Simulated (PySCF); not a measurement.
## Run report: SiCl$_{3}$ (charge +1), property calculation

- system: SiCl$_{3}$, charge +1, SMILES Cl[Si+](Cl)Cl
- method: HF/ADZP, RHF (PySCF 2.14.0)

The geometry comes from this level: PBE0-D4/def2-TZVP.

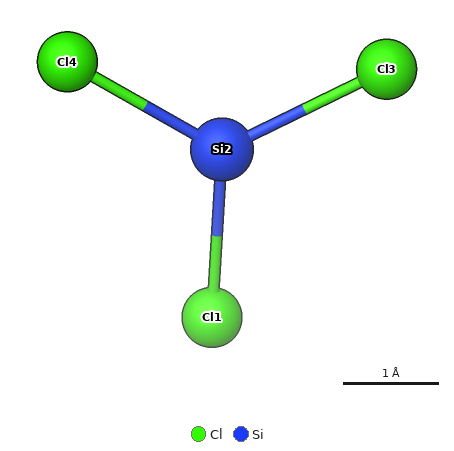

Figure 1. The structure (ball-and-stick view, seen at a tilt; atoms are numbered from 1 in the order of the input). Bond lengths as drawn: Cl–Si 1.95 Å.

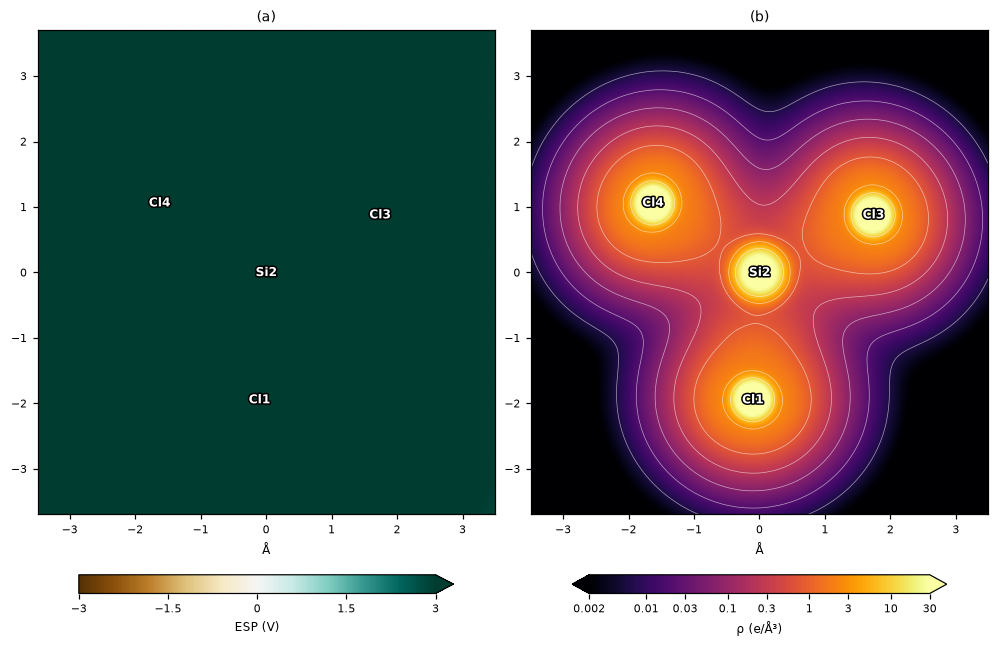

Figure 2. (a) molecular electrostatic potential; (b) total electron density on the molecular plane. The section cuts through Cl and Si sites. Si–Cl (1.95 Å): ρ at the midpoint is about 1.1 e/Å³. The potential has no marked negative region in this plane.

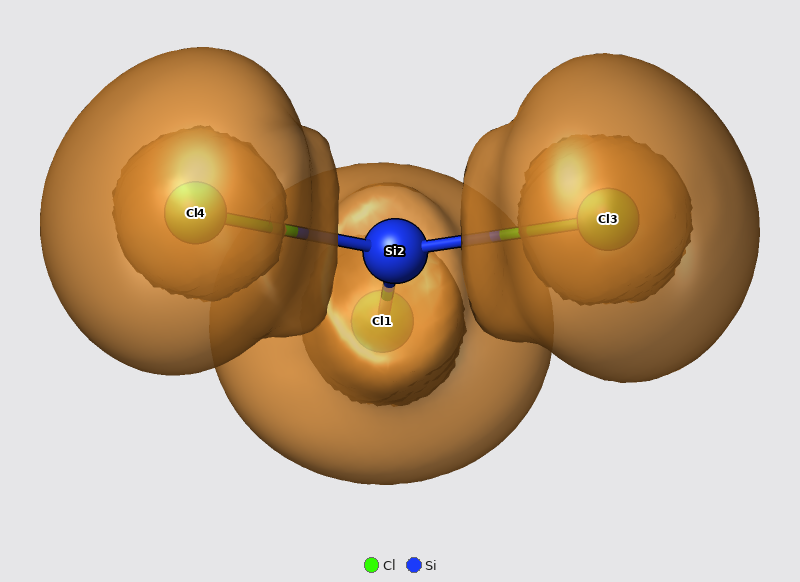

Figure 3. Isosurface of the ELF at 0.75 (orange), seen from the side. Core shells and regions of very low density are left out.

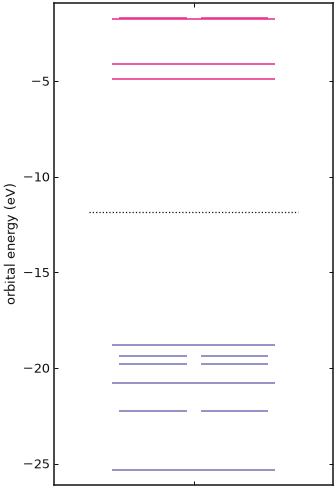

Figure 4. Orbital energies near the frontier; the dotted line parts filled from empty levels, and levels within 0.02 eV of each other stand side by side. Highest filled −18.78 eV, lowest empty −4.88 eV, 13.90 eV apart.

The input and output of the run follow.

Input file (calc.py)
```python
import numpy
from pyscf import gto, scf, lo

mol = gto.Mole()
mol.atom = '''
Cl    -1.556000    -0.622300     0.990900
Si     0.000000    -0.000100    -0.000100
Cl     1.772000    -0.669600     0.449500
Cl    -0.216000     1.292000    -1.440300
'''
mol.max_memory = 1860
mol.charge = 1
mol.verbose = 3
mol.basis = 'adzp'
mol.build()

calc0 = mol.RHF()
calc0 = calc0.density_fit()
calc0.kernel()

e_tot = calc0.e_tot
print('E(%s) = %.9f' % ('HF', e_tot))
calc0.analyze()
quad = calc0.quad_moment()
occ = calc0.mo_coeff[:, calc0.mo_occ > 0]
iaos = lo.vec_lowdin(lo.iao.iao(mol, occ), calc0.get_ovlp())
c = iaos.T @ calc0.get_ovlp() @ occ
pop_iao, q_iao = scf.hf.mulliken_pop(lo.iao.reference_mol(mol), (c * calc0.mo_occ[calc0.mo_occ > 0]) @ c.T, numpy.eye(c.shape[0]), verbose=0)
print('IAO charges', numpy.round(q_iao, 4))
```

Launched with:
```bash
OMP_NUM_THREADS=1 python calc.py
```

Log
```
WARN: Even tempered Gaussians are generated as DF auxbasis for  Cl Si

converged SCF energy = -1667.29217828353
E(HF) = -1667.292178284
**** MO energy ****
MO #1   energy= -105.089559515896  occ= 2
MO #2   energy= -105.089558997775  occ= 2
MO #3   energy= -105.089555617583  occ= 2
MO #4   energy= -69.1862021043676  occ= 2
MO #5   energy= -10.8205918420551  occ= 2
MO #6   energy= -10.8205898330093  occ= 2
MO #7   energy= -10.8205811876471  occ= 2
MO #8   energy= -8.28850371113906  occ= 2
MO #9   energy= -8.28850208343328  occ= 2
MO #10  energy= -8.28849771846036  occ= 2
MO #11  energy= -8.28565333903278  occ= 2
MO #12  energy= -8.28565272958779  occ= 2
MO #13  energy= -8.28564956936974  occ= 2
MO #14  energy= -8.28535612117653  occ= 2
MO #15  energy= -8.2853555273715   occ= 2
MO #16  energy= -8.28535235152752  occ= 2
MO #17  energy= -6.52540597307734  occ= 2
MO #18  energy= -4.63239351910762  occ= 2
MO #19  energy= -4.63221236566407  occ= 2
MO #20  energy= -4.63221231610522  occ= 2
MO #21  energy= -1.39743469455845  occ= 2
MO #22  energy= -1.35107294770146  occ= 2
MO #23  energy= -1.35106962141423  occ= 2
MO #24  energy= -0.930924388667847 occ= 2
MO #25  energy= -0.81744088685051  occ= 2
MO #26  energy= -0.817437736988821 occ= 2
MO #27  energy= -0.764475184219445 occ= 2
MO #28  energy= -0.727902492675383 occ= 2
MO #29  energy= -0.727900860498633 occ= 2
MO #30  energy= -0.712518364938765 occ= 2
MO #31  energy= -0.71251527768415  occ= 2
MO #32  energy= -0.690227789512459 occ= 2
MO #33  energy= -0.179387795543925 occ= 0
MO #34  energy= -0.150477236002829 occ= 0
MO #35  energy= -0.0648033795366195 occ= 0
MO #36  energy= -0.0631251719013715 occ= 0
MO #37  energy= -0.0631245433746232 occ= 0
MO #38  energy= -0.0513519990506478 occ= 0
MO #39  energy= -0.0244255449269969 occ= 0
MO #40  energy= -0.0244230437455239 occ= 0
MO #41  energy= -0.0153430905116368 occ= 0
MO #42  energy= -0.00188917697081756 occ= 0
MO #43  energy= -0.0018884029482196 occ= 0
MO #44  energy= 0.0134053860203653 occ= 0
MO #45  energy= 0.0134123695425992 occ= 0
MO #46  energy= 0.0358269758448735 occ= 0
MO #47  energy= 0.046011854709804  occ= 0
MO #48  energy= 0.0460120610509238 occ= 0
MO #49  energy= 0.0481990081157356 occ= 0
MO #50  energy= 0.0547277498555568 occ= 0
MO #51  energy= 0.0547307644349238 occ= 0
MO #52  energy= 0.0820229245225036 occ= 0
MO #53  energy= 0.1012317164057    occ= 0
MO #54  energy= 0.101232444605438  occ= 0
MO #55  energy= 0.207748126452627  occ= 0
MO #56  energy= 0.207750282821394  occ= 0
MO #57  energy= 0.235591664313306  occ= 0
MO #58  energy= 0.24786551446709   occ= 0
MO #59  energy= 0.247867676851812  occ= 0
MO #60  energy= 0.263142516859858  occ= 0
MO #61  energy= 0.263148287603859  occ= 0
MO #62  energy= 0.268851907129364  occ= 0
MO #63  energy= 0.288563429309882  occ= 0
MO #64  energy= 0.338085509447799  occ= 0
MO #65  energy= 0.343035123328725  occ= 0
MO #66  energy= 0.343042151847685  occ= 0
MO #67  energy= 0.368088530419162  occ= 0
MO #68  energy= 0.373061980513566  occ= 0
MO #69  energy= 0.373065001770862  occ= 0
MO #70  energy= 0.427927112742918  occ= 0
MO #71  energy= 0.427933506234307  occ= 0
MO #72  energy= 0.428479759555996  occ= 0
MO #73  energy= 0.443405960225339  occ= 0
MO #74  energy= 0.531624595394363  occ= 0
MO #75  energy= 0.531627520023235  occ= 0
MO #76  energy= 0.538518955394488  occ= 0
MO #77  energy= 0.538522608469763  occ= 0
MO #78  energy= 0.598629996585464  occ= 0
MO #79  energy= 0.6026410978098    occ= 0
MO #80  energy= 0.618631154630787  occ= 0
MO #81  energy= 0.663318248782522  occ= 0
MO #82  energy= 0.672161471824622  occ= 0
MO #83  energy= 0.672170583364098  occ= 0
MO #84  energy= 0.692432412050187  occ= 0
MO #85  energy= 0.692438534879342  occ= 0
MO #86  energy= 0.767276923798317  occ= 0
MO #87  energy= 0.767278665911618  occ= 0
MO #88  energy= 0.845635299229677  occ= 0
MO #89  energy= 0.845643676135516  occ= 0
MO #90  energy= 1.16805907258363   occ= 0
MO #91  energy= 1.16806327000508   occ= 0
MO #92  energy= 1.17038677094201   occ= 0
MO #93  energy= 1.17602507894977   occ= 0
MO #94  energy= 1.17661637627338   occ= 0
MO #95  energy= 1.17662457650243   occ= 0
MO #96  energy= 1.18534441801436   occ= 0
MO #97  energy= 1.19269466233299   occ= 0
MO #98  energy= 1.22843219199886   occ= 0
MO #99  energy= 1.22843859954849   occ= 0
MO #100 energy= 1.25654591746777   occ= 0
MO #101 energy= 1.25654694872227   occ= 0
MO #102 energy= 1.3028807204077    occ= 0
MO #103 energy= 1.32589759261832   occ= 0
MO #104 energy= 1.32590401497117   occ= 0
MO #105 energy= 1.47022635557978   occ= 0
MO #106 energy= 1.47023066280322   occ= 0
MO #107 energy= 1.50268872326467   occ= 0
MO #108 energy= 2.62057689983473   occ= 0
MO #109 energy= 2.82115167079185   occ= 0
MO #110 energy= 2.82115366111037   occ= 0
MO #111 energy= 2.82938672499598   occ= 0
MO #112 energy= 2.83029211679096   occ= 0
MO #113 energy= 2.87070449346317   occ= 0
MO #114 energy= 2.89299880269157   occ= 0
MO #115 energy= 2.89300530476979   occ= 0
MO #116 energy= 2.96351853354278   occ= 0
MO #117 energy= 2.96352308424455   occ= 0
MO #118 energy= 3.23561219967382   occ= 0
MO #119 energy= 3.23561849847033   occ= 0
MO #120 energy= 5.66258799223525   occ= 0
MO #121 energy= 9.98802268644849   occ= 0
MO #122 energy= 9.98802588788314   occ= 0
MO #123 energy= 10.0593217629595   occ= 0
MO #124 energy= 28.1810198130755   occ= 0
MO #125 energy= 107.462046117381   occ= 0
MO #126 energy= 123.602235077714   occ= 0
MO #127 energy= 123.602237503764   occ= 0
MO #128 energy= 123.662115524953   occ= 0
MO #129 energy= 500.503325815401   occ= 0
MO #130 energy= 892.809322581016   occ= 0
MO #131 energy= 892.809324912212   occ= 0
MO #132 energy= 892.875275495647   occ= 0
 ** Mulliken atomic charges  **
charge of    0Cl =     -0.07822
charge of    1Si =      1.23464
charge of    2Cl =     -0.07821
charge of    3Cl =     -0.07821

WARN: System has nonzero charge 1; the dipole moment is origin-dependent.
Location of origin: [0. 0. 0.]

Dipole moment(X, Y, Z, Debye):  0.00004, -0.00047, -0.00050
Traceless quadrupole moment (Debye*A):

IAO charges [-0.1147  1.3439 -0.1146 -0.1146]
```

Key numbers

```csv
quantity,value
outcome,converged
total energy,−1667.292178 hartree
basis functions,132
HOMO,−18.78 eV
LUMO,−4.88 eV
hardware,"1 thread of Intel Xeon (Sapphire Rapids), 16 GiB of memory available, shared host"
wall time,5.4 s
peak memory,0.38 GiB
```

Notes

Also noted for this run: dipole of an ion depends on the origin.
